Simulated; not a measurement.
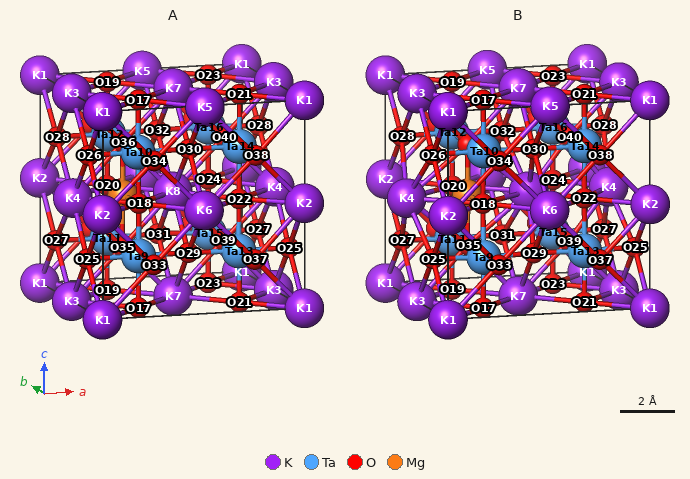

Two geometries of a defect cell of composition K8Ta8O24Mg (cell charge +1), drawn at one scale. One is the start of a relaxation, the other its converged end. The picture is a ball-and-stick view of the cell of the calculation (origin shifted), seen slightly off an axis.

Computed with an electronic-structure code, DFT, PBEsol, PAW, plane waves. (plane-wave cutoff 420 eV; k-point mesh 1 × 1 × 1; mesh shifted by (0.25, 0.25, 0.25); collinear spin; atoms relaxed in a fixed cell; force threshold 0.03 eV/Å; at most 80 steps)

Which geometry has the lower energy?

Structure B is the relaxed one. The atoms of the start lie slightly off their symmetric places, so part of the fall in energy undoes that. The largest moves, 0.44 Å, are those of K atoms. Largest moves by element: K 0.44 Å, Ta 0.11 Å, O 0.08 Å, Mg 0.02 Å. The cell doesn't change. Some distances before and after: K–K 4.017 → 3.151 Å, K–Mg 1.969 → 2.411 Å, K–Ta 3.383 → 3.761 Å, K–Ta 3.405 → 3.763 Å. Bond angles that change, for instance: K–O–K 91.1° → 76.1°, K–O–K 90.1° → 76.2°, K–O–Ta 89.0° → 100.6°. Over 6 geometry steps the energy falls by 3.676 eV per cell of the calculation. The largest force component goes from 7 to 0.026 eV/Å. Cost: 45 s on 7 threads of Arm Neoverse-V2, peak memory 1.6 GiB.

Limits of the set-up: the periodic images lie only 8.0 Å apart, so the values are limited by the cell's size; the cell is charged, on a uniform background, and energies carry no finite-size correction.
